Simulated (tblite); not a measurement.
## Run report: C5H8O2, geometry relaxation

The run: geometry relaxation of C5H8O2. Method and program: GFN2-xTB geometry optimisation, gas phase (tblite 0.8.0).

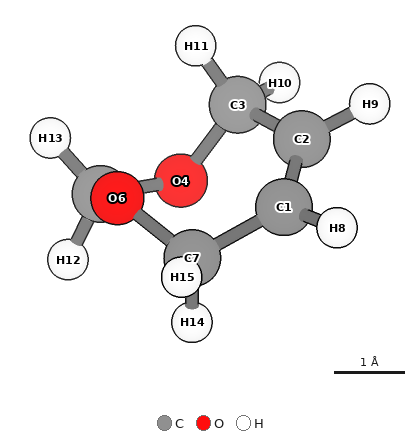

Figure 1. The input geometry (ball-and-stick view, seen at a tilt; atoms are numbered from 1 in the order of the input). Bond lengths as drawn: C–C 1.33 to 1.51 Å, C–H 1.08 to 1.10 Å and C–O 1.42 to 1.44 Å.

### The input
```
{"job": {"xc": "GFN2-xTB", "basis": "xTB", "kind": "relax"}, "charge": 0, "multiplicity": 1}
C     -0.695500    -1.339600    -0.418400
C      0.607500    -1.387000    -0.157800
C      1.522200    -0.204900     0.019500
O      1.062500     0.887600    -0.800000
C      0.053400     1.651600    -0.151600
O     -1.010100     0.898900     0.408100
C     -1.522600    -0.076800    -0.485100
H     -1.240300    -2.261000    -0.567700
H      1.096600    -2.367200    -0.070400
H      2.502300    -0.473700    -0.352200
H      1.620300     0.084400     1.066200
H     -0.361600     2.344900    -0.897000
H      0.504900     2.257700     0.643900
H     -1.607200     0.298500    -1.508500
H     -2.536800    -0.305600    -0.127400
```

The first line tells a small driver script what to run in tblite; the rest is the geometry in Å.

Run as:
```bash
OMP_NUM_THREADS=1 python <driver script> task.json out
```

### The program's output
```
step      E/eV     max force
  0    -622.56459    1.149
  1    -622.61468    0.430
  2    -622.63020    0.361
  3    -622.64154    0.301
  4    -622.65447    0.379
  5    -622.66155    0.263
  6    -622.66490    0.113
  7    -622.66629    0.078
  8    -622.66710    0.080
  9    -622.66764    0.056
 10    -622.66805    0.054
 11    -622.66844    0.051
 12    -622.66882    0.046
 13    -622.66916    0.044
 14    -622.66944    0.042
 15    -622.66963    0.030
 16    -622.66963    0.030
 17    -622.66971    0.024
 18    -622.66982    0.020
 19    -622.66985    0.020
 20    -622.66992    0.017
 21    -622.66996    0.017
 22    -622.67000    0.017
 23    -622.67004    0.016
 24    -622.67007    0.012
 25    -622.67009    0.013
 26    -622.67011    0.012
 27    -622.67012    0.009
 28    -622.67013    0.008
 29    -622.67014    0.006
 30    -622.67015    0.007
 31    -622.67015    0.005
 32    -622.67016    0.005
 33    -622.67016    0.005
 34    -622.67016    0.004
```

### Trajectory as extended XYZ (Å, eV, eV/Å), 12 frames, from step=0 to step=34
```
15
Properties=species:S:1:pos:R:3:forces:R:3 step=0 energy=-622.56459
C    -0.6955   -1.3396   -0.4184    0.2670   0.0500  -0.0750
C     0.6075   -1.3870   -0.1578   -0.0810  -0.6010   0.2050
C     1.5222   -0.2049    0.0195   -0.6680   0.1580  -0.7790
O     1.0625    0.8876   -0.8000   -0.5230   0.1550   1.0110
C     0.0534    1.6516   -0.1516   -0.0050  -0.4520  -0.2690
O    -1.0101    0.8989    0.4081    0.7140   0.4480  -0.4390
C    -1.5226   -0.0768   -0.4851    0.0160  -0.4030   0.5420
H    -1.2403   -2.2610   -0.5677   -0.0110   0.0280  -0.0150
H     1.0966   -2.3672   -0.0704   -0.2170   0.4790  -0.0610
H     2.5023   -0.4737   -0.3522    0.3280   0.0560  -0.2000
H     1.6203    0.0844    1.0662   -0.1400   0.1530   0.1720
H    -0.3616    2.3449   -0.8970    0.1960  -0.1070  -0.2840
H     0.5049    2.2577    0.6439   -0.1650  -0.1880   0.3000
H    -1.6072    0.2985   -1.5085    0.1510   0.1350  -0.1170
H    -2.5368   -0.3056   -0.1274    0.1370   0.0890   0.0090
15
Properties=species:S:1:pos:R:3:forces:R:3 step=3 energy=-622.64154
C    -0.6904   -1.3442   -0.4215   -0.1610  -0.0280   0.0070
C     0.6024   -1.3995   -0.1496    0.0960   0.0470   0.0070
C     1.5022   -0.2044    0.0011    0.0770  -0.0410   0.1450
O     1.0457    0.8929   -0.7694    0.1410  -0.0090  -0.2420
C     0.0535    1.6480   -0.1570   -0.0170   0.1470   0.0470
O    -0.9878    0.9108    0.3940   -0.1510  -0.0920   0.1180
C    -1.5134   -0.0861   -0.4714    0.0490   0.0590  -0.0490
H    -1.2417   -2.2594   -0.5687   -0.0670  -0.0590  -0.0230
H     1.0923   -2.3558   -0.0725    0.0660  -0.0990   0.0060
H     2.5067   -0.4641   -0.3632   -0.1850   0.1580  -0.0940
H     1.6091    0.0878    1.0622   -0.1250  -0.0390  -0.0970
H    -0.3458    2.3375   -0.9172    0.2000  -0.0310  -0.2230
H     0.4899    2.2443    0.6603   -0.1750  -0.0410   0.1970
H    -1.5967    0.3005   -1.5036    0.1250  -0.0400   0.1050
H    -2.5305   -0.3005   -0.1220    0.1260   0.0660   0.0960
15
Properties=species:S:1:pos:R:3:forces:R:3 step=6 energy=-622.66490
C    -0.6941   -1.3520   -0.4198    0.0370  -0.0210   0.0780
C     0.6005   -1.4042   -0.1469    0.0040  -0.0440  -0.1040
C     1.4947   -0.2057   -0.0006   -0.0160   0.0600  -0.0340
O     1.0465    0.8968   -0.7703    0.0100   0.0240  -0.0310
C     0.0530    1.6564   -0.1569    0.0200  -0.0730  -0.0080
O    -0.9858    0.9122    0.3949   -0.0220   0.0360   0.0010
C    -1.5029   -0.0865   -0.4657   -0.0400  -0.0020   0.0140
H    -1.2503   -2.2645   -0.5717   -0.0390  -0.0180   0.0000
H     1.0970   -2.3592   -0.0730    0.0390  -0.0490   0.0060
H     2.4923   -0.4421   -0.3810   -0.0050  -0.0070  -0.0300
H     1.5886    0.0869    1.0536   -0.0210  -0.0050   0.1010
H    -0.3137    2.3295   -0.9517    0.0570   0.0200   0.0720
H     0.4609    2.2322    0.6904   -0.0440   0.0730  -0.0360
H    -1.5760    0.2986   -1.4922    0.0450   0.0010  -0.0760
H    -2.5151   -0.2904   -0.1074   -0.0270   0.0050   0.0470
15
Properties=species:S:1:pos:R:3:forces:R:3 step=9 energy=-622.66764
C    -0.6945   -1.3546   -0.4140   -0.0010  -0.0070   0.0030
C     0.6031   -1.4073   -0.1546   -0.0050   0.0000  -0.0070
C     1.4939   -0.2030   -0.0017    0.0040  -0.0430   0.0080
O     1.0475    0.8985   -0.7721   -0.0070  -0.0050   0.0510
C     0.0542    1.6540   -0.1569   -0.0080   0.0400   0.0060
O    -0.9879    0.9144    0.3942    0.0010   0.0040  -0.0310
C    -1.5044   -0.0867   -0.4650    0.0120  -0.0160  -0.0030
H    -1.2539   -2.2658   -0.5714   -0.0070   0.0100   0.0230
H     1.1008   -2.3630   -0.0731    0.0140   0.0140  -0.0230
H     2.4903   -0.4405   -0.3845    0.0110   0.0060   0.0050
H     1.5846    0.0854    1.0584   -0.0250  -0.0300  -0.0400
H    -0.3065    2.3311   -0.9486   -0.0010   0.0370   0.0100
H     0.4550    2.2372    0.6892    0.0000   0.0240  -0.0190
H    -1.5703    0.2971   -1.4958    0.0170  -0.0430   0.0200
H    -2.5161   -0.2889   -0.1024   -0.0050   0.0110  -0.0030
15
Properties=species:S:1:pos:R:3:forces:R:3 step=12 energy=-622.66882
C    -0.6950   -1.3572   -0.4102   -0.0070   0.0010  -0.0090
C     0.6040   -1.4102   -0.1597   -0.0040  -0.0050   0.0220
C     1.4929   -0.2065   -0.0025   -0.0010   0.0130  -0.0120
O     1.0475    0.8995   -0.7669    0.0190   0.0160  -0.0390
C     0.0538    1.6573   -0.1564   -0.0030   0.0090  -0.0010
O    -0.9892    0.9170    0.3904   -0.0200   0.0120   0.0340
C    -1.5034   -0.0891   -0.4640    0.0060   0.0110   0.0100
H    -1.2575   -2.2657   -0.5676   -0.0050  -0.0170   0.0260
H     1.1051   -2.3636   -0.0769    0.0040  -0.0090  -0.0330
H     2.4906   -0.4382   -0.3863    0.0000  -0.0020   0.0200
H     1.5782    0.0798    1.0568    0.0020  -0.0360   0.0150
H    -0.3016    2.3374   -0.9471   -0.0180   0.0210  -0.0270
H     0.4508    2.2437    0.6877    0.0170   0.0150   0.0310
H    -1.5641    0.2899   -1.4958   -0.0090  -0.0330  -0.0100
H    -2.5165   -0.2862   -0.0999    0.0200   0.0020  -0.0270
15
Properties=species:S:1:pos:R:3:forces:R:3 step=15 energy=-622.66963
C    -0.6956   -1.3590   -0.4080    0.0040  -0.0030   0.0220
C     0.6041   -1.4123   -0.1613    0.0050   0.0050  -0.0150
C     1.4920   -0.2076   -0.0042   -0.0110   0.0240   0.0000
O     1.0485    0.9022   -0.7661   -0.0160   0.0120   0.0020
C     0.0533    1.6616   -0.1561    0.0100   0.0050  -0.0030
O    -0.9913    0.9207    0.3902    0.0230   0.0110  -0.0150
C    -1.5018   -0.0895   -0.4624    0.0050   0.0070  -0.0010
H    -1.2604   -2.2673   -0.5610    0.0020  -0.0050   0.0200
H     1.1084   -2.3647   -0.0843   -0.0090  -0.0060  -0.0230
H     2.4915   -0.4375   -0.3843   -0.0080   0.0000   0.0070
H     1.5743    0.0711    1.0572    0.0050  -0.0040   0.0190
H    -0.3014    2.3441   -0.9474    0.0000  -0.0260   0.0040
H     0.4508    2.2500    0.6884   -0.0020  -0.0210   0.0010
H    -1.5613    0.2806   -1.4971   -0.0020   0.0070  -0.0130
H    -2.5155   -0.2845   -0.1019   -0.0060  -0.0060  -0.0060
15
Properties=species:S:1:pos:R:3:forces:R:3 step=18 energy=-622.66982
C    -0.6956   -1.3591   -0.4067    0.0090   0.0060   0.0060
C     0.6045   -1.4119   -0.1621   -0.0130   0.0060  -0.0050
C     1.4914   -0.2063   -0.0040    0.0050  -0.0050   0.0070
O     1.0479    0.9028   -0.7662    0.0160  -0.0040  -0.0070
C     0.0538    1.6619   -0.1563   -0.0020  -0.0030  -0.0010
O    -0.9902    0.9212    0.3895   -0.0120  -0.0080   0.0060
C    -1.5015   -0.0891   -0.4626   -0.0030  -0.0010  -0.0040
H    -1.2602   -2.2675   -0.5596    0.0020  -0.0020   0.0200
H     1.1078   -2.3650   -0.0859   -0.0020   0.0010  -0.0200
H     2.4909   -0.4374   -0.3838   -0.0050   0.0070   0.0060
H     1.5746    0.0709    1.0582   -0.0030  -0.0010   0.0010
H    -0.3015    2.3427   -0.9474   -0.0050   0.0030  -0.0130
H     0.4507    2.2488    0.6886    0.0060  -0.0020   0.0110
H    -1.5614    0.2809   -1.4978    0.0020  -0.0020   0.0010
H    -2.5157   -0.2848   -0.1024    0.0070   0.0040  -0.0070
15
Properties=species:S:1:pos:R:3:forces:R:3 step=21 energy=-622.66996
C    -0.6958   -1.3586   -0.4052   -0.0090   0.0000  -0.0110
C     0.6045   -1.4111   -0.1632    0.0040  -0.0030   0.0070
C     1.4912   -0.2058   -0.0033    0.0030  -0.0080  -0.0040
O     1.0488    0.9031   -0.7665    0.0000  -0.0010   0.0130
C     0.0541    1.6617   -0.1565   -0.0040  -0.0020   0.0010
O    -0.9903    0.9210    0.3893   -0.0020   0.0010  -0.0010
C    -1.5015   -0.0889   -0.4631   -0.0020  -0.0020   0.0030
H    -1.2597   -2.2679   -0.5557   -0.0010   0.0010   0.0130
H     1.1070   -2.3649   -0.0900    0.0030   0.0060  -0.0120
H     2.4902   -0.4366   -0.3827    0.0170   0.0000   0.0010
H     1.5743    0.0706    1.0593   -0.0100   0.0020  -0.0070
H    -0.3020    2.3416   -0.9486    0.0030   0.0050   0.0040
H     0.4513    2.2472    0.6898   -0.0020   0.0010  -0.0090
H    -1.5611    0.2810   -1.4984    0.0070  -0.0050   0.0030
H    -2.5155   -0.2846   -0.1035   -0.0090   0.0040  -0.0020
15
Properties=species:S:1:pos:R:3:forces:R:3 step=24 energy=-622.67007
C    -0.6962   -1.3582   -0.4050    0.0040  -0.0040   0.0080
C     0.6043   -1.4107   -0.1635    0.0030  -0.0020  -0.0100
C     1.4917   -0.2063   -0.0032    0.0020   0.0070  -0.0040
O     1.0496    0.9032   -0.7655   -0.0060   0.0020  -0.0060
C     0.0538    1.6613   -0.1566    0.0030   0.0000   0.0020
O    -0.9908    0.9209    0.3892    0.0010   0.0040  -0.0010
C    -1.5019   -0.0890   -0.4631   -0.0030   0.0010   0.0020
H    -1.2597   -2.2682   -0.5508   -0.0070  -0.0040   0.0000
H     1.1070   -2.3643   -0.0949    0.0060  -0.0070   0.0000
H     2.4918   -0.4358   -0.3816    0.0040  -0.0030   0.0040
H     1.5728    0.0706    1.0593   -0.0040  -0.0030   0.0020
H    -0.3019    2.3414   -0.9490    0.0060  -0.0020   0.0100
H     0.4514    2.2463    0.6897   -0.0060   0.0080  -0.0040
H    -1.5598    0.2804   -1.4985    0.0040  -0.0010  -0.0020
H    -2.5164   -0.2838   -0.1047   -0.0090   0.0020  -0.0010
15
Properties=species:S:1:pos:R:3:forces:R:3 step=27 energy=-622.67012
C    -0.6963   -1.3586   -0.4041   -0.0030  -0.0010   0.0080
C     0.6048   -1.4109   -0.1648    0.0020  -0.0030  -0.0070
C     1.4922   -0.2061   -0.0037   -0.0040  -0.0040  -0.0010
O     1.0495    0.9033   -0.7658    0.0030  -0.0020  -0.0040
C     0.0539    1.6612   -0.1564    0.0000   0.0010   0.0000
O    -0.9911    0.9213    0.3891   -0.0030  -0.0020   0.0020
C    -1.5025   -0.0890   -0.4628    0.0030  -0.0030   0.0010
H    -1.2605   -2.2687   -0.5481    0.0000   0.0030  -0.0010
H     1.1078   -2.3647   -0.0975    0.0020   0.0000   0.0010
H     2.4931   -0.4356   -0.3804   -0.0050   0.0030   0.0030
H     1.5714    0.0702    1.0592   -0.0020  -0.0030  -0.0030
H    -0.3011    2.3415   -0.9483   -0.0020   0.0060  -0.0050
H     0.4507    2.2470    0.6893    0.0010   0.0050   0.0060
H    -1.5586    0.2799   -1.4987    0.0010  -0.0030   0.0030
H    -2.5179   -0.2830   -0.1055    0.0060   0.0030  -0.0030
15
Properties=species:S:1:pos:R:3:forces:R:3 step=30 energy=-622.67015
C    -0.6964   -1.3589   -0.4029    0.0000  -0.0010  -0.0030
C     0.6050   -1.4112   -0.1660   -0.0020  -0.0020   0.0030
C     1.4920   -0.2063   -0.0040   -0.0030   0.0000  -0.0010
O     1.0495    0.9034   -0.7661   -0.0030   0.0030   0.0050
C     0.0540    1.6614   -0.1564   -0.0010   0.0040  -0.0010
O    -0.9913    0.9214    0.3892    0.0050   0.0030  -0.0010
C    -1.5022   -0.0892   -0.4625    0.0030   0.0020   0.0020
H    -1.2608   -2.2687   -0.5472   -0.0010  -0.0010   0.0000
H     1.1084   -2.3648   -0.0985    0.0010   0.0000  -0.0010
H     2.4932   -0.4353   -0.3796    0.0000   0.0010  -0.0020
H     1.5705    0.0697    1.0589   -0.0040  -0.0020  -0.0010
H    -0.3010    2.3420   -0.9483   -0.0010   0.0000   0.0000
H     0.4505    2.2477    0.6896    0.0010  -0.0030  -0.0020
H    -1.5579    0.2793   -1.4985    0.0030  -0.0030   0.0000
H    -2.5179   -0.2824   -0.1061    0.0020   0.0000   0.0010
15
Properties=species:S:1:pos:R:3:forces:R:3 step=34 energy=-622.67016
C    -0.6965   -1.3593   -0.4025    0.0000   0.0000   0.0000
C     0.6050   -1.4117   -0.1664    0.0010   0.0000   0.0000
C     1.4914   -0.2064   -0.0044    0.0000   0.0010   0.0010
O     1.0492    0.9037   -0.7659    0.0010  -0.0010  -0.0030
C     0.0539    1.6621   -0.1564    0.0010  -0.0020   0.0000
O    -0.9909    0.9219    0.3893   -0.0020  -0.0020   0.0010
C    -1.5016   -0.0892   -0.4621   -0.0010  -0.0010  -0.0010
H    -1.2613   -2.2689   -0.5465   -0.0010   0.0000   0.0000
H     1.1090   -2.3651   -0.0993    0.0000   0.0000   0.0000
H     2.4930   -0.4348   -0.3794   -0.0020   0.0010  -0.0020
H     1.5691    0.0689    1.0587   -0.0020   0.0010   0.0030
H    -0.3011    2.3425   -0.9485   -0.0010   0.0010   0.0010
H     0.4506    2.2479    0.6896    0.0020   0.0030   0.0000
H    -1.5567    0.2784   -1.4984    0.0030   0.0010  -0.0010
H    -2.5175   -0.2820   -0.1062    0.0010   0.0000   0.0020
```

### Key numbers

```tsv
quantity	value
outcome	converged
total energy	−622.6702 eV
hardware	1 CPU thread, shared host
peak memory	0.18 GiB
```

The GFN2-xTB geometry optimisation behind this (15 atoms in its input) needed 0.46 s on one thread of AMD EPYC. The machine was shared, so the time is rough.
